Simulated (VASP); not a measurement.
# Band structure of 1T-BiTeI monolayer

1T-BiTeI monolayer, with a = 4.337 Å in the plane. The bands below were computed with PBE and spin–orbit coupling in VASP (a plane-wave cutoff of 350 eV and 9 × 9 × 1 k-points). Dots are the computed points. Zero is the top of the valence band.

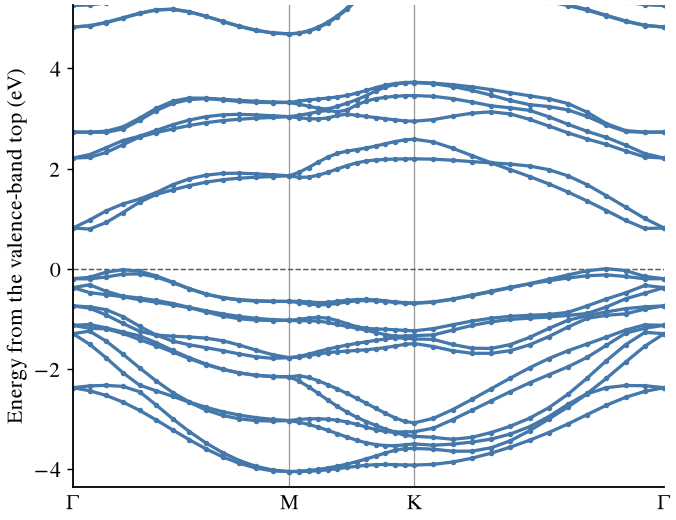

**Where on the path does the valence band peak?** Between Γ and K (about 23 % of the way from Γ).

**Where does the lowest empty state lie?** Between Γ and M (about 8 % of the way from Γ). Another minimum, between Γ and K (about 8 % of the way from Γ), lies only 11 meV higher.

**Is the gap on this path direct, and how large is it?** Indirect, 0.79 eV; the smallest vertical gap is 0.96 eV.

PBE as a rule gives too small a gap, so the measured one is probably larger.

The run (VASP, SCF and bands, PBE+D3(BJ), spin-orbit, BiTeI, 3 atoms, k-mesh 9×9×1, cutoff 350 eV) took 91 s on 4 MPI ranks of AMD EPYC 7R43 (Zen 3), shared host.
